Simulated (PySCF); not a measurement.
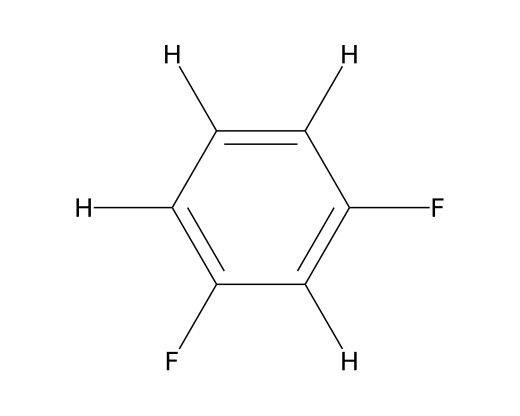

Computed geometry: PBE0-D3(BJ)/def2-SVP optimisation. No frequency run is at hand to confirm it as a minimum. Program: PySCF 2.14.0.

At this fixed geometry, give polarisability (bohr³), lowest singlet excitation (eV), HOMO energy (eV) at these levels: B3LYP/def2-SVPD; HF/def2-SVPD; LDA/def2-SVPD; PBE/def2-SVPD; PBE0/def2-SVPD.

```tsv
level	polarisability (bohr³)	lowest singlet excitation (eV)	HOMO energy (eV)
B3LYP/def2-SVPD	68.4	5.31	−7.20
HF/def2-SVPD	64.9	5.94	−9.59
LDA/def2-SVPD	70.2	5.08	−6.53
PBE/def2-SVPD	69.8	5.09	−6.31
PBE0/def2-SVPD	67.7	5.41	−7.41
```

Time and hardware: 5 timed runs behind this (inputs of 12 atoms) took 26 s to 2 min of wall time each (median 76 s), on one thread (processor not recorded).
